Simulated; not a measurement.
# Band structures of MoSeS and WSeS

MoSeS and WSeS in single layers of one structure, both computed with PBEsol. They differ in one element alone, Mo and W, which stand in one column of the periodic table. Each panel has its zero at its own valence-band top.

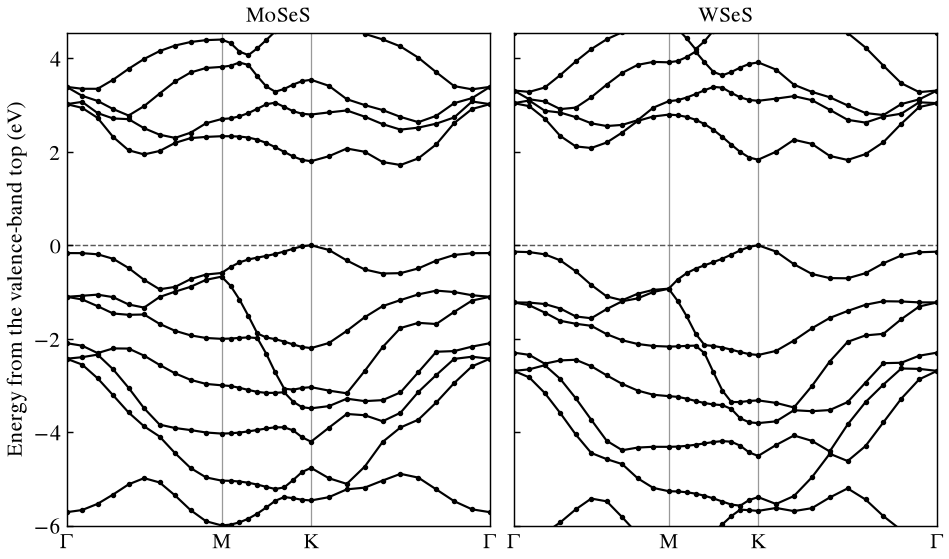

| compound | a (Å) | gap on the path (eV) | kind | valence top | conduction bottom |
| --- | --- | --- | --- | --- | --- |
| MoSeS | 3.18 | 1.72 | indirect | K | between K and Γ (about 50 % of the way from K) |
| WSeS | 3.21 | 1.83 | nearly direct | K | between K and Γ (about 50 % of the way from K) |

From MoSeS to WSeS the gap rises, from 1.72 to 1.83 eV. MoSeS is indirect and WSeS is nearly direct. Spin–orbit coupling is left out, which matters most for the heaviest of them.

Wall times of the underlying runs (SCF and bands, PBEsol, 3 atoms, k-mesh 9×9×1, cutoff 420 eV), on shared hosts:

| formula | hardware | wall time |
| --- | --- | --- |
| MoSeS | 4 threads of Arm Neoverse V2 | 4.7 s |
| WSeS | 8 threads of AMD EPYC 9B14 (Zen 4) | 2.1 s |
